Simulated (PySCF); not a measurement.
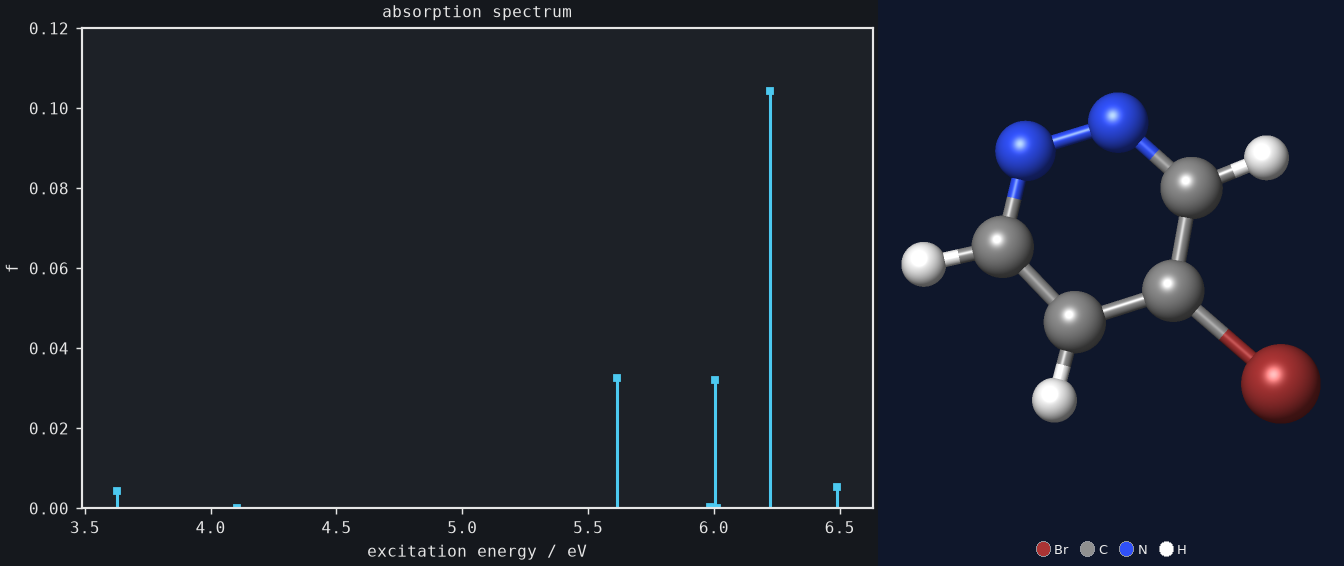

Computed absorption of C₄H₃BrN₂, SMILES Brc1ccnnc1. Vertical TDDFT excitations, CAM-B3LYP/def2-SVPD in PySCF, at a GFN2-xTB geometry (no frequency check), gas phase. The lowest 8 singlet states are shown.

Q: Does any vertical transition fall in the visible?

A: No singlet lies below 3.1 eV (beyond 400 nm), so at this level no vertical transition falls in the visible.

Q: Where is the lowest singlet, and is it bright?

A: S1 lies at 3.63 eV (342 nm) with f = 0.004, mainly HOMO → LUMO (97 %); it is dark or nearly so.

Q: List the transitions behind the spectrum.

A:
```csv
state,E (eV),λ (nm),f,main character
S1,3.63,342,0.004,HOMO → LUMO (97 %)
S2,4.11,302,0.000,HOMO → LUMO+1 (99 %)
S3,5.61,221,0.033,HOMO−1 → LUMO (45 %)
S4,5.99,207,0.000,HOMO−1 → LUMO+2 (88 %)
S5,6.00,207,0.032,HOMO → LUMO+2 (29 %)
S6,6.01,206,0.000,HOMO−4 → LUMO (51 %)
S7,6.22,199,0.104,HOMO → LUMO+2 (52 %)
S8,6.49,191,0.005,HOMO−4 → LUMO+1 (54 %)
```

Caveats: the tight-binding geometry is rougher than a DFT one and adds to the error; spin-orbit coupling is left out, and with Br it can shift these levels and split any degenerate set; core orbitals are frozen in the response.

Cost: the TDDFT CAM-B3LYP/def2-SVPD run behind this (10 atoms in its input) needed 28 s of wall time on one thread (processor not recorded).
